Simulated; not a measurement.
## NaTaS3 (model cell, started as cubic perovskite with Ta in the octahedra): a soft mode frozen in

Which phase does NaTaS3 (model cell, started as cubic perovskite with Ta in the octahedra) fall into along its unstable mode, and how much energy does it gain?

Main program and level: unnamed code; DFT PBE, scalar-relativistic, plane waves, PAW; PAW set soft_1.

The structure was built from a prototype and need not be the compound's stable phase.

## Step 1: The structure

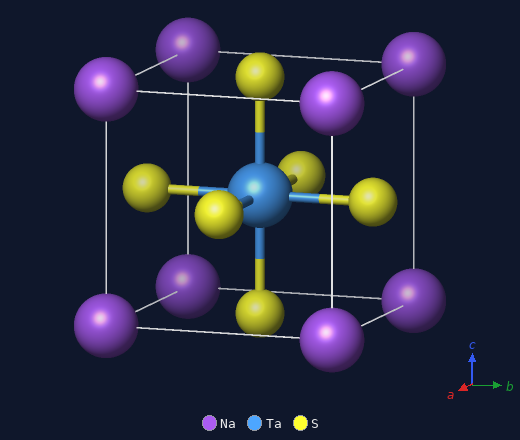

The starting structure, seen slightly off an axis (sodium purple, tantalum blue, sulfur yellow). Some periodic images of atoms are drawn too.

Coordinates:

```cif
data_structure
_symmetry_space_group_name_H-M 'Pm-3m'
_symmetry_Int_Tables_number 221
_cell_length_a 4.8342
_cell_length_b 4.8342
_cell_length_c 4.8342
_cell_angle_alpha 90.000
_cell_angle_beta 90.000
_cell_angle_gamma 90.000
_cell_volume 112.97
loop_
_atom_site_label
_atom_site_type_symbol
_atom_site_symmetry_multiplicity
_atom_site_Wyckoff_symbol
_atom_site_fract_x
_atom_site_fract_y
_atom_site_fract_z
_atom_site_occupancy
Na1 Na 1 a 0.00000 0.00000 0.00000 1
Ta1 Ta 1 b 0.50000 0.50000 0.50000 1
S1 S 3 c 0.50000 0.50000 0.00000 1
```

## Step 2: The dispersion

The cell comes from relaxations at this level that are not shown. Stability and thermal properties need the whole zone. Linear response on a 2×2×2 q mesh gives force constants as far as a supercell of that size would.

Contents of input.yaml:

```yaml
crystal:
  lattice:
    - [4.8341712185, 0.0, 0.0]
    - [0.0, 4.8341712185, 0.0]
    - [0.0, 0.0, 4.8341712185]
  atoms:
    - { symbol: Na, position: [0.0, 0.0, 0.0] }
    - { symbol: Ta, position: [0.5, 0.5, 0.5] }
    - { symbol: S, position: [0.5, 0.5, 0.0] }
    - { symbol: S, position: [0.5, 0.0, 0.5] }
    - { symbol: S, position: [0.0, 0.5, 0.5] }
kpoints:
  mp_grid: { grid: [8, 8, 8] }
hamiltonian:
  xc: pbe
  pseudopotentials: { kind: paw, paw: { folder: soft_1 } }
scf:
  occupations: { method: methfessel_paxton, width: 0.2 }
output:
  eigenvalues: true
phonons:
  method: dfpt
  qmesh: [2, 2, 2]
  temperatures: { t_max: 1000, t_step: 50 }
  qpath:
    path:
      - [[0.0, 0.0, 0.0], [0.0, 0.5, 0.0], [0.5, 0.5, 0.0], [0.0, 0.0, 0.0], [0.5, 0.5, 0.5], [0.0, 0.5, 0.0]]
      - [[0.5, 0.5, 0.5], [0.5, 0.5, 0.0]]
    npoints: 10
```

Command:

```console
$ dft run input.yaml --threads 4 --pin off --max-ram 16384MiB --backend cpu --events-out ev --progress --plain --runs-dir out
```

Numbers of over 12 decimals in the logs are rounded to 6 here.

Output:

```text
Engine: dft, aarch64-unknown-linux-gnu
Pseudopotentials: kind: paw
Pseudopotential: Na, paw, valence charge 9, recommended cutoff 420 eV (normal), soft_1/Na.paw
Pseudopotential: Ta, paw, valence charge 13, recommended cutoff 420 eV (normal), soft_1/Ta.paw
Pseudopotential: S, paw, valence charge 6, recommended cutoff 420 eV (normal), soft_1/S.paw
Functional definition: PBE
  parameter kappa = 0.804
  parameter beta = 0.066725
  exchange = pbe_x(kappa = kappa, mu = beta*pi^2/3)
  correlation = pbe_c(beta = beta)
Crystal: 5 atoms, lattice volume = 112.971 Å³
Basis set: ecut = 420 eV, 2205 PW (Γ), exchange–correlation on 72×72×72 points (8 copies of the dense FFT grid, shifted against one another)
Bands: 25, of which v1, the nominal top of the filled ones, is band 20 counted from 1 (19 counted from 0)
Symmetry: 48 space group operations
k-points: 35 of 512
Non-local potential: Na, projectors of the file, l = 0: 3, l = 1: 2, l = 2: 1
Non-local potential: Ta, projectors of the file, l = 0: 3, l = 1: 2, l = 2: 2, l = 3: 1
Non-local potential: S, projectors of the file, l = 0: 2, l = 1: 2, l = 2: 1
PAW form: soft (Blöchl's): semilocal exchange-correlation on the pseudo side does not see the compensation charge
PAW one-centre angular grid: Na, 110 points (default); XC on 64 Gauss nodes
PAW one-centre angular grid: Ta, 590 points (default); XC on 64 Gauss nodes
PAW one-centre angular grid: S, 110 points (default); XC on 64 Gauss nodes
Initial density: superposition of atomic densities (chi_scale 0.1, normalization cell, long waves kept (reshape's long-wave potential 0.00 eV rms))
Initial wavefunctions: pseudopotential atomic-orbital guess
Functional: x = pbe(κ = 0.804, μ = 0.219515), c = pbe(β = 0.066725)
SCF iter   1: F=—  HF=-14130.505119 eV  |F-HF|=—  |Δ(HF+E_count)|=         —  Δρ=3.73e-2  dr2=1.08e0  ethr=3.10e-3  ⟨swp⟩=6.2  Hψ=4262  notcnv=0
preconditioner: auto → Kerker (q_TF=auto, 2.295 Å⁻¹)  [metal: Δε(μ)=0.115 eV  Ē_g=7.823 eV  σ=0.200 eV  W_gap=0.46  n_scr=26 (ndim 8)  ℏωp=17.1 eV  f_vac=0.000  D(μ)=1.11/eV (n_scr^D=6)]
SCF iter   2: F=—  HF=-14130.195179 eV  |F-HF|=—  |Δ(HF+E_count)|=   3.10e-1  S|Δr|=    0.00e0  Δρ=1.90e-2  dr2=3.47e-1  ethr=2.71e-3  ⟨swp⟩=2.0  Hψ=1536  notcnv=0  defer=11
SCF iter   3: F=—  HF=-14130.122754 eV  |F-HF|=—  |Δ(HF+E_count)|=   7.24e-2  S|Δr|=    0.00e0  Δρ=4.85e-3  dr2=3.42e-2  ethr=8.67e-4  ⟨swp⟩=2.0  Hψ=1202  notcnv=0  defer=11
SCF iter   4: F=—  HF=-14130.127706 eV  |F-HF|=—  |Δ(HF+E_count)|=   4.95e-3  S|Δr|=    0.00e0  Δρ=1.45e-3  dr2=2.61e-3  ethr=8.56e-5  ⟨swp⟩=2.1  Hψ=1323  notcnv=0  defer=11
SCF iter   5: F=—  HF=-14130.130388 eV  |F-HF|=—  |Δ(HF+E_count)|=   2.68e-3  S|Δr|=    0.00e0  Δρ=3.57e-4  dr2=4.96e-4  ethr=6.53e-6  ⟨swp⟩=2.1  Hψ=1162  notcnv=0  defer=11
SCF iter   6: F=—  HF=-14130.130582 eV  |F-HF|=—  |Δ(HF+E_count)|=   1.94e-4  S|Δr|=    0.00e0  Δρ=1.38e-4  dr2=5.36e-5  ethr=1.24e-6  ⟨swp⟩=2.1  Hψ=1180  notcnv=0  defer=11
SCF iter   7: F=—  HF=-14130.130588 eV  |F-HF|=—  |Δ(HF+E_count)|=   6.01e-6  S|Δr|=    0.00e0  Δρ=6.02e-5  dr2=1.11e-5  ethr=1.34e-7  ⟨swp⟩=2.6  Hψ=1419  notcnv=0  defer=11
SCF iter   8: F=—  HF=-14130.130585 eV  |F-HF|=—  |Δ(HF+E_count)|=   3.25e-6  S|Δr|=    0.00e0  Δρ=1.43e-5  dr2=4.93e-7  ethr=2.77e-8  ⟨swp⟩=2.1  Hψ=1175  notcnv=0  defer=11
SCF iter   9: F=—  HF=-14130.130584 eV  |F-HF|=—  |Δ(HF+E_count)|=   4.51e-7  S|Δr|=    0.00e0  Δρ=4.53e-6  dr2=3.68e-8  ethr=1.23e-9  ⟨swp⟩=2.3  Hψ=1363  notcnv=0  defer=18
SCF iter  10: F=—  HF=-14130.130585 eV  |F-HF|=—  |Δ(HF+E_count)|=   6.46e-8  S|Δr|=    0.00e0  Δρ=1.05e-6  dr2=1.52e-9  ethr=9.21e-11  ⟨swp⟩=2.1  Hψ=1286  notcnv=0  defer=18
SCF iter  11: F=—  HF=-14130.130585 eV  |F-HF|=—  |Δ(HF+E_count)|=   2.80e-9  S|Δr|=    0.00e0  Δρ=1.45e-7  dr2=2.15e-11  ethr=3.80e-12  ⟨swp⟩=2.0  Hψ=1256  notcnv=0  defer=18
SCF iter  12: F=-14130.130585 eV  HF=-14130.130585 eV  |F-HF|=9.09e-12  |Δ(HF+E_count)|=  4.55e-11  S|Δr|=    0.00e0  Δρ=3.93e-8  dr2=1.36e-12  ethr=1.00e-12  ⟨swp⟩=10.8  Hψ=4685  notcnv=0
the search or the solves at the SCF's close seem to have found levels that the self-consistency loop had missed (the run counts 1). By its estimate they hold under 1e-12 electrons; where the run keeps them, the occupations were computed again with them
SCF 1 converged in 12 iterations: F = -14130.130585 eV  dr2 = 1.36e-12
  greatest PAW one-centre occupation: 0.999 electrons in one spin orbital (limit 2), on the Na atom at site 0 (counted from 0), in its partial waves of l = 0
Initial density: read from a saved state, or passed on in memory by an earlier SCF of this step, an earlier step, the calling program or the single point that the run made first
iter 1 solved again at ethr=1.78e-6 eV; its pass at ethr=3.10e-3 eV (dr2=7.12e-4 eV) is discarded
SCF iter   1: F=—  HF=-14130.130586 eV  |F-HF|=—  |Δ(HF+E_count)|=         —  Δρ=1.39e-6  dr2=1.59e-9  ethr=1.78e-6  ⟨swp⟩=3.1  Hψ=6642  notcnv=0
eigensolver tolerance schedule: the retry pair's looser diagonalisation over-reported the residual by 449049.79 of it (diagonalisation noise at an unbounded share of the residual, at the tolerance the schedule requests for it); recorded, not acted on — ethr = c·dr2/N_el stays at c = 1.0e-1
preconditioner: auto → LDOS  [metal: Δε(μ)=0.118 eV  Ē_g=7.767 eV  σ=0.200 eV  W_gap=0.47  n_scr=26 (ndim 8)  ℏωp=17.1 eV  f_vac=0.030  D(μ)=1.23/eV (n_scr^D=6)  β→1.0]
SCF iter   2: F=—  HF=-14130.130585 eV  |F-HF|=—  |Δ(HF+E_count)|=   1.80e-6  S|Δr|=    0.00e0  Δρ=1.80e-6  dr2=4.62e-9  ethr=3.97e-12  ⟨swp⟩=5.1  Hψ=2895  notcnv=0
SCF iter   3: F=—  HF=-14130.130585 eV  |F-HF|=—  |Δ(HF+E_count)|=   1.06e-9  S|Δr|=    0.00e0  Δρ=9.10e-7  dr2=8.35e-10  ethr=3.97e-12  ⟨swp⟩=2.0  Hψ=1531  notcnv=0
SCF iter   4: F=—  HF=-14130.130585 eV  |F-HF|=—  |Δ(HF+E_count)|=  7.82e-11  S|Δr|=    0.00e0  Δρ=6.07e-7  dr2=3.11e-10  ethr=2.09e-12  ⟨swp⟩=1.9  Hψ=916  notcnv=0
SCF iter   5: F=—  HF=-14130.130585 eV  |F-HF|=—  |Δ(HF+E_count)|=  3.46e-11  S|Δr|=    0.00e0  Δρ=3.99e-7  dr2=1.30e-10  ethr=1.00e-12  ⟨swp⟩=1.0  Hψ=875  notcnv=0
SCF iter   6: F=—  HF=-14130.130585 eV  |F-HF|=—  |Δ(HF+E_count)|=  9.09e-12  S|Δr|=    0.00e0  Δρ=2.53e-7  dr2=5.27e-11  ethr=1.00e-12  ⟨swp⟩=1.0  Hψ=875  notcnv=0
SCF iter   7: F=-14130.130585 eV  HF=-14130.130585 eV  |F-HF|=5.46e-12  |Δ(HF+E_count)|=  7.28e-12  S|Δr|=    0.00e0  Δρ=9.97e-8  dr2=8.11e-12  ethr=1.00e-12  ⟨swp⟩=2.1  Hψ=2149  notcnv=0
SCF 2 converged in 7 iterations: F = -14130.130585 eV  dr2 = 8.11e-12
phonons: the bands overlap, so this run is a metal and interpolates without the dipole-dipole term. If the crystal is really an insulator or semiconductor, its LO-TO splitting is missing
NSCF: frozen V_eff on 35 k-points
WARN: eigensolver did not converge in 13 slots of this pass, the one above among them; of largest residual over every band (k=11): 1 band(s) unlocked (lowest unlocked band 24, counted from 0; max residual 1.28e-3 eV among the unlocked bands, 1.28e-3 eV over every band); of lowest unlocked band (k=0): band 24
NSCF: frozen V_eff on 125 k-points
DFPT response loops at q = (0, 0, 0) (fractional): preconditioner auto → Kerker (q_TF=auto, 2.295 Å⁻¹) (partly filled bands, converged f_vac=0.030); β = 1.00, the filter's whole step (`scf.mixing.beta` (0.50) is not read by the response loops under this deck's `scf.mixing.preconditioner`; to damp them name `kerker` or `kerker_dos`, under which they read `scf.mixing.beta`, and type it under 1.00, their step now; both keys bind the ground state too); Broyden in place of MSR1
NSCF: frozen V_eff on 250 k-points
DFPT response loops at q = (0, 0, -0.5) (fractional): mixed as the last ones told, above
NSCF: frozen V_eff on 250 k-points
DFPT response loops at q = (0, -0.5, -0.5) (fractional): mixed as the last ones told, above
NSCF: frozen V_eff on 250 k-points
DFPT response loops at q = (-0.5, -0.5, -0.5) (fractional): mixed as the last ones told, above
SCF converged after 12 iterations
Stability not checked: this state was not tested for a lower state beside it, because cold or Methfessel-Paxton smearing, or corrected tetrahedra, fill the levels in a way that the test cannot read (fill_not_monotonic; see scf.lower_state_search)
Free energy (F): -14130.130585 eV
Harris-Foulkes:  -14130.130585 eV  (|F-HF|=9.09e-12)
Internal energy: -14130.136879 eV  (E = F + TS)
E sigma→0 (E₀):  -14130.132158 eV
Entropy (-TS):   0.006294 eV (1.259 meV/atom)
Fermi energy:    6.270319 eV
Step filling:    the computed levels leave a gap of 0.1177 eV = 0.6 smearing widths at the electron count; against every level under it full and every level over it empty, smearing changes F+E_penalty+E_count by +4.331 meV and its σ→0 estimate by +2.758 meV
--- Per-component energies (eV) ---
  E_band       = -476.856021
  E_kinetic    = 819.975954
  E_local      = -2982.133698  (includes V_loc(G=0)·N_el)
  E_nonlocal   = 370.341429
  E_hartree    = 1036.664397
  E_xc         = -624.027525
  E_vxc        = -527.962945  (∫ρ·V_xc dr)
  E_paw        = -10423.290732  (= ΣΔE_a)
  E_vpaw       = -230.405653  (= ΣTr[D̂ρ^β])
  E_aug_tail   = 0.000102  (compensation charges beyond the density's cutoff)
  E_ewald      = -2327.666806
  E_smearing   = 0.006294  (= −TS)
  E_closure    = 0.000000  (closes the sum)
  Σ components = -14130.130585   (vs F -14130.130585, Δ=0.00e0)
--- Band table (eV; the first three rows and the last of 35) ---
  k-point 0: bands = [... 16 lower, 5.0101, 5.5563, 5.5563, 5.5563, 5.6902, 5.6902, 5.6902, 8.1632, ... 1 higher]
  k-point 1: bands = [... 16 lower, 4.9384, 5.0039, 5.3839, 5.3839, 5.6982, 6.4487, 6.4487, 8.1700, ... 1 higher]
  k-point 2: bands = [... 16 lower, 4.2261, 4.7758, 5.3758, 5.3758, 5.7177, 7.4008, 7.4008, 8.1841, ... 1 higher]
  k-point 34: bands = [... 16 lower, 1.6717, 6.3422, 6.3422, 6.3422, 9.0123, 9.0429, 9.0429, 9.0429, ... 1 higher]
--- Phonons (Γ-DFPT): 4 representative perturbations + reference (Σ response iterations 12) ---
  ASR residual: 2.310e-5 → 0.000e0 eV/Å²; symmetrization residual: 6.220e-6 eV/Å²
  ASR residual per site (eV/Å²): 1.68e-5 1.39e-5 2.31e-5 2.31e-5 2.31e-5
  Γ frequencies (cm⁻¹): -41.34 -41.34 -41.34 -31.79 -31.79 -31.79 0.00 0.00 0.00 91.24 91.24 91.24 330.66 330.66 330.66
--- Phonons (arbitrary-q DFPT): 4 irreducible q on the 2×2×2 mesh ---
  q = [0.0000, 0.0000, 0.0000] (star 1, of the zone-centre solve; hermiticity 1.22e-6, symmetrization 3.36e-13): -41.34 -41.34 -41.34 -31.79 -31.79 -31.79 0.00 0.00 0.00 91.24 91.24 91.24 330.66 330.66 330.66
  q = [0.0000, 0.0000, -0.5000] (star 3, 9 solved perturbations in 975 linear systems a pass and spin channel, the states on 125 of 512 k-point pairs; hermiticity 5.06e-7, symmetrization 5.37e-13): -33.47 -33.47 -29.49 -29.49 42.72 65.09 65.09 117.27 123.83 141.25 141.25 193.97 324.90 324.90 432.52
  q = [0.0000, -0.5000, -0.5000] (star 3, 9 solved perturbations in 975 linear systems a pass and spin channel, the states on 125 of 512 k-point pairs; hermiticity 5.93e-7, symmetrization 5.70e-14): -108.35 -36.93 -25.89 -22.18 -22.18 123.50 123.50 139.10 139.10 175.87 182.63 182.63 208.09 318.98 467.47
  q = [-0.5000, -0.5000, -0.5000] (star 1, 4 solved perturbations in 350 linear systems a pass and spin channel, the states on 125 of 512 k-point pairs; hermiticity 6.42e-7, symmetrization 1.63e-13): -142.96 -142.96 -108.60 -108.60 -108.60 -19.21 -19.21 -19.21 166.54 166.54 166.54 205.01 205.01 205.01 493.02
  sum rule: each row above includes the acoustic sum rule's correction from the zone centre's row sums; it moved no ω² by more than (0.45 cm⁻¹)²
  mesh force constants: q→R imaginary residual 2.89e-18; ASR residual 2.310e-5 → 0.000e0 eV/Å²; symmetrization residual 1.243e-14 eV/Å²
  interpolated dispersion: 62 rows × 15 modes
  density of states and harmonic sums: on the 14×14×14 q-mesh, interpolated from the force constants of a 2×2×2 supercell (no non-analytic term)
  largest difference from the sums on the solved wave vectors: F 3.50e-1 eV, S 4.69e-4 and C_V 1.21e-4 eV/K
  zero-point energy: 0.118427 eV/cell   skipped modes (ω ≤ 0): 528, of them read as no rigid motion or as one in doubt: 525 (4.121e0 modes/cell left out, lowest -142.96 cm⁻¹)   left out of the sums: 2.75e-1 of the cell's modes: C_V's classical limit lies that fraction below 3 k_B per atom; for a crystal, a wire or a layer, F and S can be off by more, and a phonons.interpolated_qmesh denser along its periods is the remedy for the sampling
```

Wall time 3.6 min (4 threads of Arm Neoverse V1, shared host); peak memory 1.1 GiB; 14 min of CPU time.

This step gave:

```yaml
volume_per_atom: 22.59 Å³
gap_on_the_k_mesh: 0 eV
sum_rule_residual_before_enforcement: 2.31e-5 eV/Å²
lowest_frequency_on_the_path: -143.0 cm⁻¹
point_group: m-3m
highest_frequency_on_the_path_or_at_a_solved_wavevector: 493.0 cm⁻¹
highest_optical_mode_at_the_zone_centre_no_lo_to_term: 330.7 cm⁻¹
lowest_optical_zone_centre_mode: -41.34 cm⁻¹
lowest_mode_on_the_q_mesh_acoustic_modes_at_gamma_apart: -143.0 cm⁻¹
```

Frequencies (cm⁻¹) solved at each irreducible wavevector; negative means imaginary. Frequencies by wavevector, by row:

```
q in reciprocal lattice units  star  mode 1  mode 2  mode 3  mode 4  mode 13  mode 14  mode 15
                        0 0 0     1   -41.3   -41.3   -41.3   -31.8    330.7    330.7    330.7
                     0 0 -0.5     3   -33.5   -33.5   -29.5   -29.5    324.9    324.9    432.5
                  0 -0.5 -0.5     3  -108.3   -36.9   -25.9   -22.2    208.1      319    467.5
               -0.5 -0.5 -0.5     1    -143    -143  -108.6  -108.6      205      205      493
```

Interpolated from a 2×2×2 q mesh. The phonon branches at the labelled points (cm⁻¹):

```csv
point,branch 1,branch 2,branch 3,branch 4,branch 12,branch 13,branch 14,branch 15
Γ,-41,-41,-41,-32,91,331,331,331
X,-34,-34,-30,-30,194,325,325,432
M,-108,-37,-26,-22,183,208,319,468
Γ,-41,-41,-41,-32,91,331,331,331
R,-143,-143,-109,-109,205,205,205,493
X,-34,-34,-30,-30,194,325,325,432
jump to R,-143,-143,-109,-109,205,205,205,493
M,-108,-37,-26,-22,183,208,319,468
```

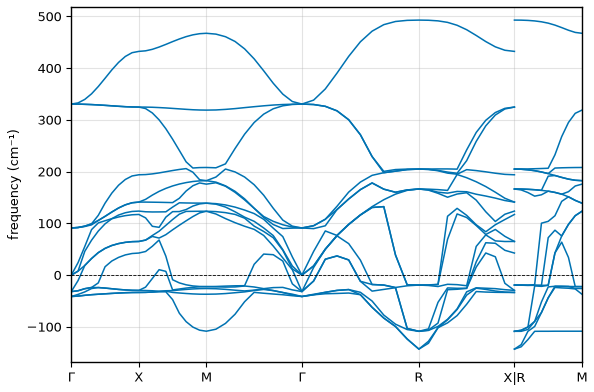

Phonon branches along the path.

Symmetry leaves 4 wavevectors to solve. The lowest mode among them, the acoustic zeros apart, lies at q = (-0.5, -0.5, -0.5) and is imaginary, 143.0i cm⁻¹, so the energy falls along it.

## Step 3: The mode frozen in, largest atomic shift 0 Å

The mode followed lies at q = (-0.5, -0.5, -0.5) with frequency 143.0i cm⁻¹ and is 2-fold degenerate, the softest among the wavevectors solved. At small amplitude the distorted cell has space group no. 69 by a symmetry search on the positions. The undistorted cell that holds it gives the zero of energy on the same k mesh.

System of this step: NaTaS3 (model cell, started as cubic perovskite with Ta in the octahedra). It takes space group Pm-3m (No. 221, cubic). Conventional cell: a = 4.834 Å, b = 4.834 Å, c = 4.834 Å, α = 90.00°, β = 90.00°, γ = 90.00°. Nearest to Na lie 12 S at 3.42 Å. Ta has 6 S at 2.42 Å nearest. S has 2 Ta at 2.42 Å and 4 Na at 3.42 Å nearest. Farther neighbours and most contacts between anions are not listed.

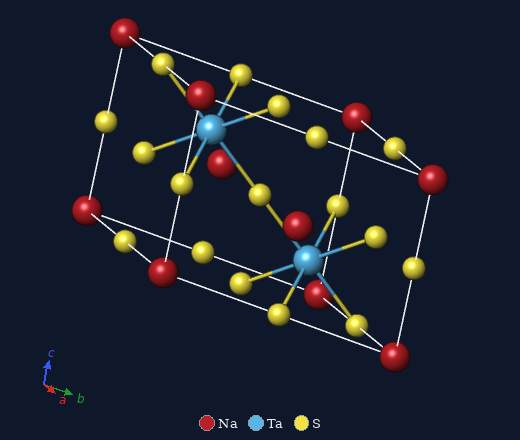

The cell of this step (sodium red, tantalum blue, sulfur yellow). Some periodic images of atoms are drawn too.

input.yaml, the sections that differ from step 2:

```yaml
crystal:
  lattice:
    - [4.8341712185, 4.8341712185, 0.0]
    - [4.8341712185, 0.0, 4.8341712185]
    - [4.8341712185, 0.0, -4.8341712185]
  atoms:
    - { symbol: Na, position: [0.0, 0.0, 0.0] }
    - { symbol: Na, position: [0.0, 0.5, 0.5] }
    - { symbol: Ta, position: [0.5, 0.25, 0.75] }
    - { symbol: Ta, position: [0.5, 0.75, 0.25] }
    - { symbol: S, position: [0.5, 0.0, 0.0] }
    - { symbol: S, position: [0.5, 0.5, 0.5] }
    - { symbol: S, position: [0.0, 0.5, 0.0] }
    - { symbol: S, position: [0.0, 0.0, 0.5] }
    - { symbol: S, position: [0.5, 0.0, 0.5] }
    - { symbol: S, position: [0.5, 0.5, 0.0] }
output:
  forces: true
  stress: true
  eigenvalues: true
# kpoints, hamiltonian, scf: as in step 2
# phonons: removed
```

Output:

```text
[...]
Crystal: 10 atoms, lattice volume = 225.942 Å³
Basis set: ecut = 420 eV, 4477 PW (Γ), exchange–correlation on 96×96×96 points (8 copies of the dense FFT grid, shifted against one another)
Bands: 50, of which v1, the nominal top of the filled ones, is band 40 counted from 1 (39 counted from 0)
Symmetry: 96 space group operations
[...]
k-points: 29 of 512
[...]
k-point 0: bands = [... 36 lower, 5.5507, 5.7241, 5.7241, 5.7241, 6.3279, 6.3279, 6.3279, 8.1995, ... 6 higher]
  k-point 1: bands = [... 36 lower, 5.3628, 6.1478, 6.1543, 6.1543, 6.2148, 6.2148, 6.2623, 8.4692, ... 6 higher]
  k-point 2: bands = [... 36 lower, 5.1689, 5.9272, 5.9272, 6.0848, 6.5826, 6.7411, 6.7411, 8.4640, ... 6 higher]
  k-point 28: bands = [... 36 lower, 4.5295, 4.5295, 5.5577, 5.5577, 7.4488, 7.4488, 8.5815, 8.5815, ... 6 higher]
[key lines of the parts left out:]
SCF converged after 9 iterations
Free energy (F): -28260.253658 eV
Fermi energy:    6.213875 eV
P = ⅓ Tr σ = -0.0812 GPa (-0.812 kbar)
```

Elapsed: 6.5 s, on 4 threads; peak memory 0.71 GiB.

Numbers from this step:

- pressure: -0.08120 GPa
- gap on the k-mesh: 0.01873 eV
- energy from the undistorted cell: 0 meV/atom

The run ends at a pressure of -0.08 GPa.

(Continued in part 2 of 3.)

[Logs are printed without paths, hosts, clocks, repeated set-up lines and the standing remarks that a program may print on its own settings, such as how far it seeks lower states.]

[Hosts, paths, dates, database ids (printed as entryN), source tags and the programs' standing remarks are cut or masked in the printed files.]
